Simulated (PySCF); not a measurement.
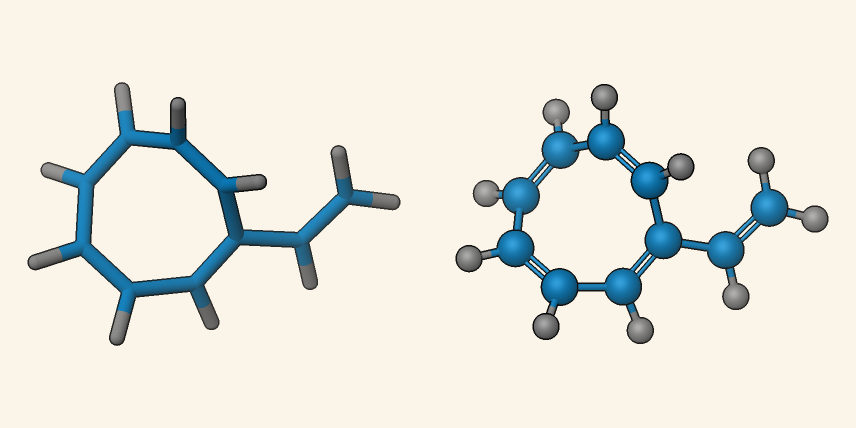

Two views of one molecule. Colours: carbon blue, hydrogen grey.

Question: Which formula does it have?

Answer: C₁₀H₁₀, 20 atoms: 10 carbon and 10 hydrogen.

Question: How many bonds of each kind are drawn?

Answer: 10 C–C, 10 C–H.

Question: Name some functional groups or characteristic bonds that it holds.

Answer: Among them: alkene.

Question: Give a SMILES string for it.

Answer: C=CC1=C/C=C\C=C/C=C\1

The parts below concern this one geometry. Atoms keep their numbers from picture to picture. The geometry was computed by an optimisation with PBE0-D3(BJ)/def2-SVP. No frequency run is at hand to confirm it as a minimum.

### Symmetry

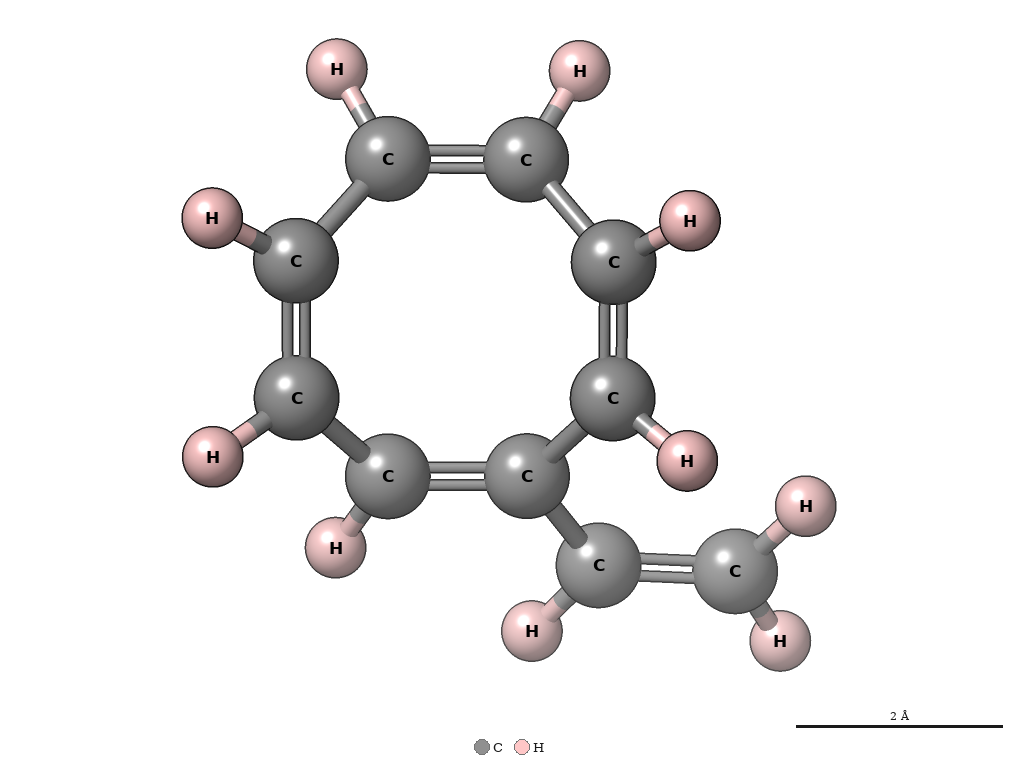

Atoms fade into the background with distance from the viewer. No frequency run is at hand to confirm it as a minimum. Masses are those of the most abundant isotopes; constants are for the rigid equilibrium geometry.

Question: What kind of rotor is it, and what are its rotational constants in MHz?

Answer: An asymmetric top (C1): A = 2399, B = 1070, C = 829 MHz. Ray's parameter κ is −0.69, nearer the prolate limit.

### Bond orders

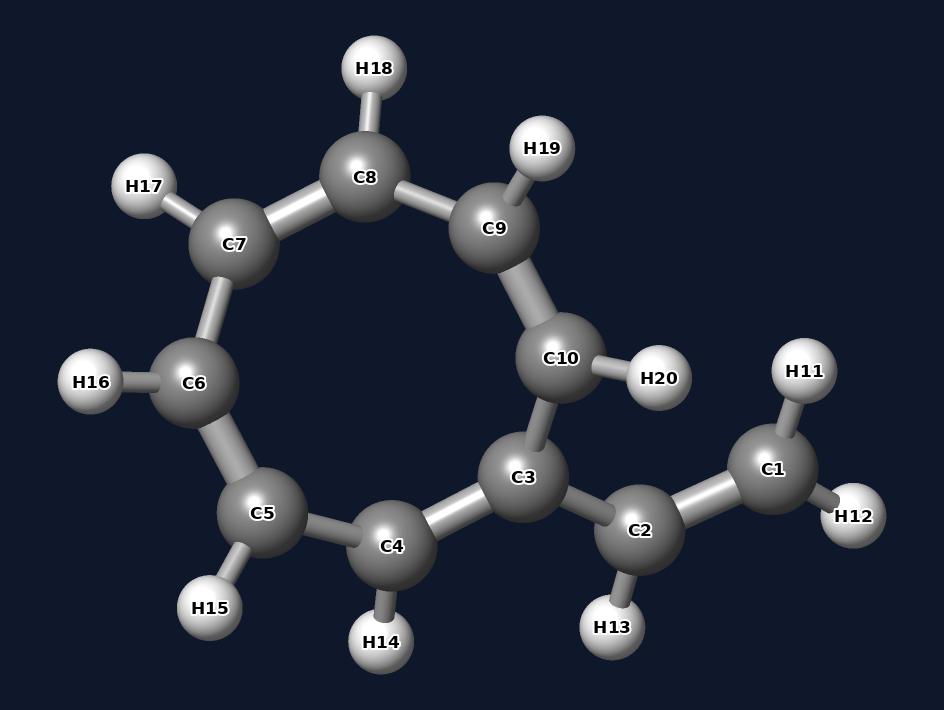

The thickness of each stick grows with its Mayer bond order. No frequency run is at hand to confirm it as a minimum. Computed with PBE0/pcSseg-1 in acetone (IEF-PCM) (PySCF 2.14.0).

List the Mayer bond orders of C1–C2, C2–C3, C3–C4, C3–C10, C4–C5, C5–C6, C6–C7, C7–C8, C8–C9, C9–C10 (bonds between heavy atoms, one of each equivalent set).

| bond | Mayer order | length (Å) |
| --- | --- | --- |
| C1–C2 | 1.91 | 1.341 |
| C2–C3 | 1.10 | 1.464 |
| C3–C4 | 1.74 | 1.353 |
| C3–C10 | 1.01 | 1.480 |
| C4–C5 | 1.07 | 1.461 |
| C5–C6 | 1.87 | 1.345 |
| C6–C7 | 1.06 | 1.465 |
| C7–C8 | 1.89 | 1.343 |
| C8–C9 | 1.04 | 1.467 |
| C9–C10 | 1.92 | 1.339 |

### Dipole moment

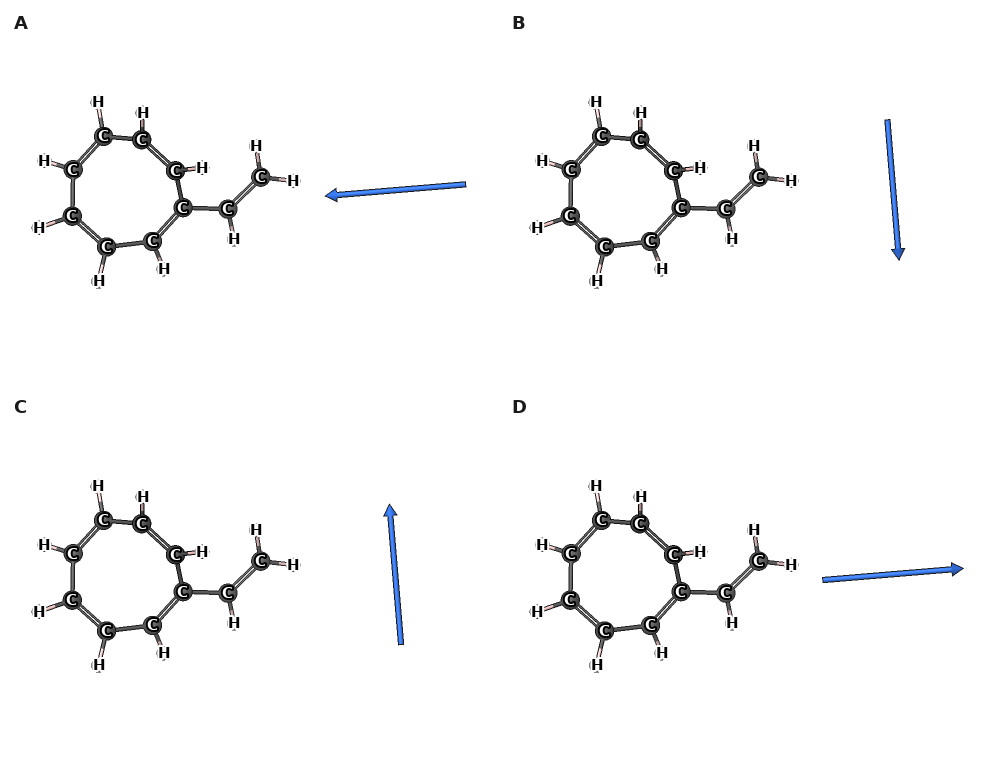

The same molecule four times, each with an arrow. No frequency run is at hand to confirm it as a minimum. Level of theory: PBE0/pcSseg-1 in acetonitrile (IEF-PCM) (PySCF 2.14.0).

Question: Which arrow points along the dipole moment, from the negative to the positive end?

Answer: A. The dipole moment is 0.37 D.

### NMR shielding

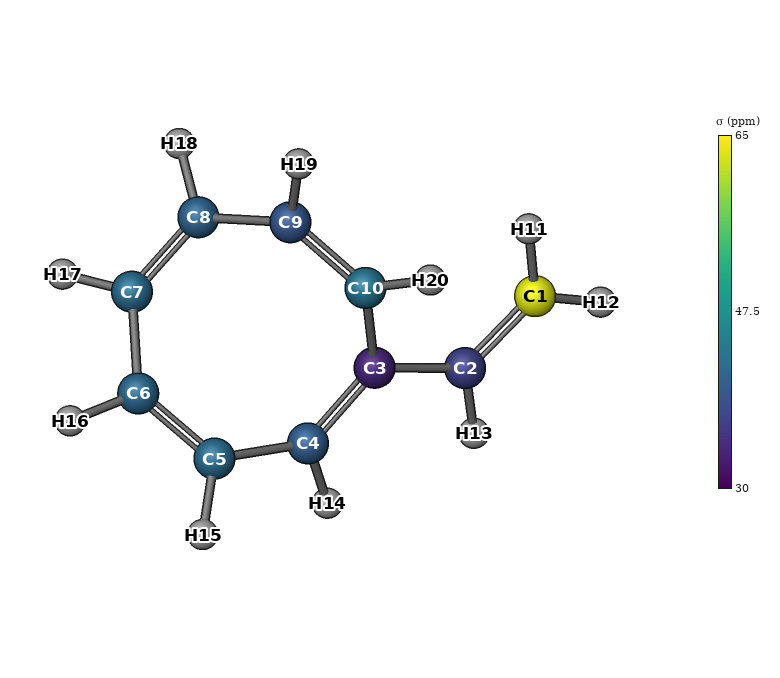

Atoms are coloured by their isotropic NMR shieldings (C only, the others grey). No frequency run is at hand to confirm it as a minimum. Properties computed with GIAO PBE0/pcSseg-1 NMR shielding, non-relativistic, IEF-PCM acetone (PySCF 2.14.0).

List the isotropic NMR shieldings of the C atoms.

| atom | σ (ppm) |
| --- | --- |
| C1 | 63.1 |
| C2 | 37.0 |
| C3 | 34.1 |
| C4 | 40.4 |
| C5 | 42.3 |
| C6 | 41.8 |
| C7 | 42.4 |
| C8 | 41.3 |
| C9 | 39.7 |
| C10 | 43.3 |

Wall time of the runs with 20 atoms in the input: PBE0/pcSseg-1 NMR shielding (2 runs), 65 to 78 s each; PBE0-D3(BJ)/def2-SVP geometry optimisation, 4 min. They ran on one thread of Arm Neoverse N1. This isn't a like-for-like benchmark. The hosts were shared, so the times are rough.
